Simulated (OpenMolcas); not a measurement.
## Single-point calculation of BPH4 (charge +1)

The run: single-point calculation of BPH4, charge +1, multiplicity 2. Method and program: NEVPT2/STO-3G (OpenMolcas 26.06).

The geometry is that of the parent species in another charge or spin state. The geometry comes from this level: GFN2-xTB.

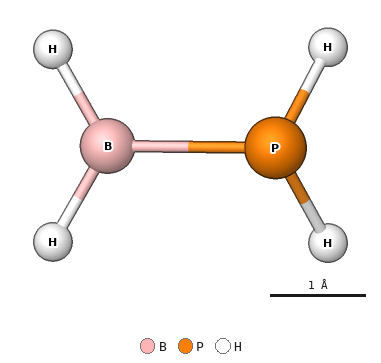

Fig. 1: The input geometry (ball-and-stick view, seen on its broad side). Bond lengths as drawn: B–H 1.17 Å, B–P 1.84 Å and H–P 1.38 Å.

## Input
```
&GATEWAY
 BasLib=$CurrDir
 Coord
 6
 angstrom
 B        0.002660      -0.867960       0.118880
 P        0.378740       0.928770       0.259630
 H       -0.777460      -1.351190       0.842930
 H        0.659230      -1.540870      -0.575930
 H        0.599110       1.319050      -1.043720
 H       -0.862270       1.512200       0.398210
 Basis=STO-3G
 Group=NoSym

&SEWARD

&RASSCF
 FileOrb=$CurrDir/step2.RasOrb
 Spin=2
 Nactel=3 0 0
 Inactive=10
 Ras2=3
 OrbListing=Nothing

&CASPT2
 SC-NEVPT2
 Frozen=6
```

Run on 1 thread of Arm Neoverse V1, 112 GiB of memory available, shared host.

Launch command:
```bash
export MOLCAS_MEM=1860
pymolcas step4.input > step4.log
```

## What the program printed
```
--- Start Module: gateway ---

                                              &GATEWAY

                       available to each process: 1.9 GB of memory, 1 thread

 Basis Set     1 Label: B.STO-3G
 Basis set is read from library:.
 basistype.tbl is not found

 Basis Set     2 Label: P.STO-3G
 Basis set is read from library:.
 basistype.tbl is not found

 Basis Set     3 Label: H.STO-3G
 Basis set is read from library:.
 basistype.tbl is not found

++    Symmetry information:
      ---------------------

                    Character Table for C1

                             E
                    a        1  x, y, xy, Rz, z, xz, Ry, yz, Rx, I
--

++    Basis set information:
      ----------------------

      Basis set label: B.STO-3G.........

      Electronic valence basis set:
      ------------------
      Associated Effective Charge   5.000000 au
      Associated Actual Charge      5.000000 au
      Nuclear Model: Point charge

      Shell  nPrim  nBasis  Cartesian Spherical Contaminant
         s       6       2        X
         p       3       1        X

      Basis set label: P.STO-3G.........

      Electronic valence basis set:
      ------------------
      Associated Effective Charge  15.000000 au
      Associated Actual Charge     15.000000 au
      Nuclear Model: Point charge

      Shell  nPrim  nBasis  Cartesian Spherical Contaminant
         s       9       3        X
         p       6       2        X

      Basis set label: H.STO-3G.........

      Electronic valence basis set:
      ------------------
      Associated Effective Charge   1.000000 au
      Associated Actual Charge      1.000000 au
      Nuclear Model: Point charge

      Shell  nPrim  nBasis  Cartesian Spherical Contaminant
         s       3       1        X
--

++    Molecular structure info:
      -------------------------

                    ************************************************
                    **** Cartesian Coordinates / bohr, angstrom ****
                    ************************************************

     Center  Label                x              y              z                     x              y              z
        1      B1               0.005027      -1.640207       0.224651              0.002660      -0.867960       0.118880
        2      P2               0.715715       1.755121       0.490630              0.378740       0.928770       0.259630
        3      H3              -1.469186      -2.553379       1.592907             -0.777460      -1.351190       0.842930
        4      H4               1.245764      -2.911822      -1.088350              0.659230      -1.540870      -0.575930
        5      H5               1.132154       2.492643      -1.972345              0.599110       1.319050      -1.043720
        6      H6              -1.629454       2.857644       0.752508             -0.862270       1.512200       0.398210

                    ***************************************
                    *    InterNuclear Distances / bohr    *
                    ***************************************

               1 B1            2 P2            3 H3            4 H4            5 H5            6 H6
    1 B1       0.000000
    2 P2       3.479091        0.000000
    3 H3       2.208917        4.954996        0.000000
    4 H4       2.209164        4.955249        3.832568        0.000000
    5 H5       4.814318        2.604535        6.703755        5.477463        0.000000
    6 H6       4.814646        2.604603        5.478241        6.703908        3.896733        0.000000

                    *******************************************
                    *    InterNuclear Distances / angstrom    *
                    *******************************************

               1 B1            2 P2            3 H3            4 H4            5 H5            6 H6
    1 B1       0.000000
    2 P2       1.841056        0.000000
    3 H3       1.168908        2.622071        0.000000
    4 H4       1.169039        2.622205        2.028108        0.000000
    5 H5       2.547627        1.378261        3.547474        2.898549        0.000000
    6 H6       2.547801        1.378296        2.898960        3.547555        2.062062        0.000000

                    **************************************
                    *    Valence Bond Angles / degree    *
                    **************************************
                          Atom centers                 Phi
                      3 H3       1 B1       4 H4       120.33
                      5 H5       2 P2       6 H6        96.84
--

            Nuclear Potential Energy             46.91482822 au

--- Stop Module: gateway /rc=_RC_ALL_IS_WELL_ ---

--- Start Module: seward ---

                                              &SEWARD

                       available to each process: 1.9 GB of memory, 1 thread

               SEWARD will generate:
                  Multipole Moment integrals up to order  2
                  Kinetic Energy integrals
                  Nuclear Attraction integrals (point charge)
                  One-Electron Hamiltonian integrals
                  Velocity integrals
                  Orbital angular momentum around (  0.4672   0.7865   0.3683 )
                  Velocity quadrupole around (  0.4672   0.7865   0.3683 )
                  Two-Electron Repulsion integrals

                   Integrals are discarded if absolute value <: 1.00E-14
                   Integral cutoff threshold is set to       <: 1.00E-16

            Nuclear Potential Energy             46.91482822 au

      Basis set specifications :
      Symmetry species         a
      Basis functions           18

--- Stop Module: seward /rc=_RC_ALL_IS_WELL_ ---

--- Start Module: rasscf ---

                                              &RASSCF

                       available to each process: 1.9 GB of memory, 1 thread

      Header of the ONEINT file:
      --------------------------

      OrdInt status: non-squared

      Cartesian coordinates in angstrom:
      -----------------------------------------------------
      No.  Label        X            Y            Z
      -----------------------------------------------------
       1   B1         0.00266000  -0.86796000   0.11888000
       2   P2         0.37874000   0.92877000   0.25963000
       3   H3        -0.77746000  -1.35119000   0.84293000
       4   H4         0.65923000  -1.54087000  -0.57593000
       5   H5         0.59911000   1.31905000  -1.04372000
       6   H6        -0.86227000   1.51220000   0.39821000
      -----------------------------------------------------
      Nuclear repulsion energy =   46.91482822

++    Wave function specifications:
      -----------------------------

      Number of closed shell electrons          20
      Number of electrons in active shells       3
      Max number of holes in RAS1 space          0
      Max nr of electrons in RAS3 space          0
      Number of inactive orbitals               10
      Number of active orbitals                  3
      Number of secondary orbitals               5
      Spin quantum number                      0.5
      State symmetry                             1
--

++    Orbital specifications:
      -----------------------

      Symmetry species                           1
                                                 a
      Frozen orbitals                            0
      Inactive orbitals                         10
      Active orbitals                            3
      RAS1 orbitals                              0
      RAS2 orbitals                              3
      RAS3 orbitals                              0
      Secondary orbitals                         5
      Deleted orbitals                           0
      Number of basis functions                 18
--

++    CI expansion specifications:
      ----------------------------

      Number of CSFs                             8
      Number of determinants                     9
      Number of root(s) required                 1
      Root chosen for geometry opt.              1
      CI root used                               1

      highest root included in the CI            1
      max. size of the explicit Hamiltonian      8
--

++    Optimization specifications:
      ----------------------------

      RASSCF algorithm: Conventional
      Maximum number of macro iterations       200
      Maximum number of SX iterations          100
      Threshold for RASSCF energy            1.000E-08
      Threshold for max MO rotation          1.000E-01
      Threshold for max BLB element          1.000E-04
      Level shift parameter                  5.000E-01
      Make Quasi-Newton update
--

      The MO-coefficients are taken from the file:
      step2.RasOrb
      Title: RASSCF average (pseudo-natural) orbitals

      Total molecular charge    1.00

      ************************************************************************************************************************
      *                                            Wave function control section                                             *
      ************************************************************************************************************************

                                         RASSCF iterations: Energy and convergence statistics
                                         ----------------------------------------------------

          iter iter root      energy       change     param      element    value   shift minimum  type update hh:mm:ss
 Nr of preliminary CI iterations:   1
        1   1    3    1  -363.35818089    0.00E+00   1.21E-05   10  14 1  2.35E-06   0.25   0.00    SX    NO    0:00:00
        2   1    3    1  -363.35818089   -4.86E-11  -4.51E-06   10  14 1  1.46E-06   0.25   0.00    SX    NO    0:00:00
        3   1    2    1  -363.35818089   -1.19E-11   1.92E-06   10  14 1  9.04E-07   0.25   0.00    SX    NO    0:00:00
        4   1    2    1  -363.35818089   -4.49E-12   8.95E-07   10  14 1  5.58E-07   0.25   0.00    SX    NO    0:00:00
      Convergence after  4 iterations
        5   1    2    1  -363.35818089   -8.53E-13   8.95E-07   10  14 1  3.43E-07   0.25   0.00    SX    NO    0:00:00

      ************************************************************************************************************************
                                                      Wave function printout:
                       occupation of active orbitals, and spin coupling of open shells (u,d: Spin up or down)
      ************************************************************************************************************************

      Note: transformation to natural orbitals
      has been made, which may change the order of the CSFs.

      printout of CI-coefficients larger than  0.05 for root  1
      energy=    -363.358181
      conf/sym  111     Coeff  Weight
             1  2u0   0.99566 0.99133
             8  0u2   0.09256 0.00857

      Natural orbitals and occupation numbers for root  1
      sym 1:   1.982696   1.000033   0.017271

      ************************************************************************************************************************
      *                                                    Final results                                                     *
      ************************************************************************************************************************

++    Final optimization conditions:
      ------------------------------

      Average CI energy                            -363.35818089
      RASSCF energy for state  1                   -363.35818089
      Super-CI energy                                -0.00000000
      RASSCF energy change                           -0.00000000
      Max change in MO coefficients               8.291E-07
      Max non-diagonal density matrix element     8.945E-07
      Maximum BLB matrix element                  3.427E-07
      (orbital pair  10,  14 in symmetry   1)
      Norm of electronic gradient            5.779E-07
--

      Final state energy(ies):
      ------------------------

::    RASSCF root number  1 Total energy:   -363.35818089
      Von Neumann Entropy (Root   1) =  0.57162

      Mulliken population analysis for root number:  1
      -----------------------------------------------

++    Molecular charges:
      ------------------

      Mulliken charges per centre
      ---------------------------

                B1      P2      H3      H4      H5      H6
      Total    4.8213 14.3269  0.9749  0.9775  0.9498  0.9497

      N-E      0.1787  0.6731  0.0251  0.0225  0.0502  0.0503

      Total electronic charge=   23.000000

      Total            charge=    1.000000
--

      Expectation values of various properties for root number:  1
      -----------------------------------------------------------

++    Molecular properties:
      ---------------------

      Charge (e):
                      =    1.0000
      Dipole Moment (debye):
      Origin of the operator (angstrom)=    0.2472    0.4162    0.1949
                   X=  4.1662E-02               Y=  1.3909E+00               Z= -1.3408E-01           Total=  1.3980E+00
      Center of Charge (angstrom)
                     X=    0.25589911               Y=    0.70577284               Z=    0.16700378
      Quadrupole Moment (debye*angstrom):
      Origin of the operator (angstrom)=    0.2472    0.4162    0.1949
                  XX= -1.6031E+01              XY=  3.4944E-01              XZ=  7.6649E-01              YY= -1.4634E+01
                  YZ=  3.3912E-02              ZZ= -1.6080E+01
      In traceless form (debye*angstrom)
                  XX= -6.7337E-01              XY=  5.2417E-01              XZ=  1.1497E+00              YY=  1.4213E+00
                  YZ=  5.0867E-02              ZZ= -7.4790E-01
--

      Mulliken spin population analysis for root number:  1
      ---------------------------------------------------

++    Molecular charges:
      ------------------

      Mulliken spin population per centre
      ---------------------------

                B1      P2      H3      H4      H5      H6
      Total    0.0686  0.8990  0.0020  0.0000  0.0152  0.0151

      Total electronic spin=    1.000000
--

      Average orbitals are written to the RASORB file
      Natural orbitals for root   1 are written to the RASORB.1 file
      Spin density orbitals for root   1 are written to the SPDORB.1 file

--- Stop Module: rasscf /rc=_RC_ALL_IS_WELL_ ---

--- Start Module: caspt2 ---

                                              &CASPT2

                       available to each process: 1.9 GB of memory, 1 thread

 ###############################################################################
 ###    WARNING: User changed nr of frozen orbitals.                         ###
 ###############################################################################

++    Wave function specifications:
      -----------------------------

      Number of closed shell electrons           8
      Number of electrons in active shells       3
      Max number of holes in RAS1 space          0
      Max number of electrons in RAS3 space      0
      Number of inactive orbitals                4
      Number of active orbitals                  3
      Number of secondary orbitals               5
      Spin quantum number                      0.5
      State symmetry                             1
      Number of CSFs                             8
      Number of CASSCF root(s) available         1
      NEVPT2 state passed to geometry opt.       1
      A file JOBMIX will be created
      This is a CASSCF or RASSCF reference function
--

++    Orbital specifications:
      -----------------------

      Symmetry species                           1
                                                 a
      Frozen orbitals                            6
      Inactive orbitals                          4
      Active orbitals                            3
      Secondary orbitals                         5
      Deleted orbitals                           0
      Number of basis functions                 18
--

++    NEVPT2 specifications:
      ----------------------

      Type of calculation                        SS-NEVPT2
      Internal contraction for energies          partially and strongly contracted
                                                 (PC-NEVPT2 and SC-NEVPT2)
      Denominator threshold for SC-NEVPT2        1.00E-09
      Fock operator                              state-specific
      0th-order Hamiltonian                      DYALL
      IPEA shift                                 0.00
      Real shift                                 0.00
      Imaginary shift                            0.00
      The input orbitals will be transformed to quasi-canonical
--

--------------------------------------------------------------------------------
 Estimated memory requirements:
  POLY3 :                   250248
  RHS:                      251179
  SIGMA :                   251440
  PRPCTL:                        0
 Available workspace:    232490972

++ NEVPT2 computation for group   1

********************************************************************************
 Multi-State initialization phase begins for group   1
--------------------------------------------------------------------------------
********************************************************************************
 Compute H0 matrices for state    1
--------------------------------------------------------------------------------
--------------------------------------------------------------------------------
 H0 matrices have been computed.

********************************************************************************
  NEVPT2 EQUATION SOLUTION
--------------------------------------------------------------------------------

  Total nr of NEVPT2 parameters:
   Before reduction:        1551
   After  reduction:        1274

 Variance of |WF0>:       0.1157647280
-----------------------------------------------------------------------------------------------------------------------------

  FINAL PC-NEVPT2 RESULT:

      Reference energy:        -363.3581808915
      E2 (Non-variational):      -0.0536921449
      E2 (Variational):          -0.0536921449
      Total energy:            -363.4118730365
      Residual norm:              0.0000000000
      Reference weight:           0.97470

      Contributions to the PC-NEVPT2 correlation energy
      Active & Virtual Only:         -0.0010835856
      One Inactive Excited:          -0.0093935658
      Two Inactive Excited:          -0.0432149935

  FINAL SC-NEVPT2 RESULT:

      Reference energy:        -363.3581808915
      E2 (Non-variational):      -0.0535153532
      E2 (Variational):          -0.0535153532
      Total energy:            -363.4116962448
      Residual norm:              0.0000000000
      Reference weight:           0.97506

      Contributions to the SC-NEVPT2 correlation energy
      Active & Virtual only:         -0.0010746273
      One Inactive Excited:          -0.0092555866
      Two Inactive Excited:          -0.0431851393

   (Skip denominator check etc. with SC-NEVPT2 wavefunction)

   (Skipping property calculation,
    use PROP keyword to activate)
--

  Total SC-NEVPT2 energies:
::    SC-NEVPT2 Root  1     Total energy:   -363.41169624

  A NEW JOBIPH FILE NAMED 'JOBMIX' IS PREPARED.
********************************************************************************
--- Stop Module: caspt2 /rc=_RC_ALL_IS_WELL_ ---

.##################.
.# Happy landing! #.
.##################.

    Timing: Wall=1.54 User=1.13 System=0.38
```

## Results in brief

| quantity | value |
| --- | --- |
| outcome | converged |
| total energy | −363.411696 hartree |
| basis functions | 18 |
| wall time | 1.8 s |
| peak memory | 0.37 GiB |
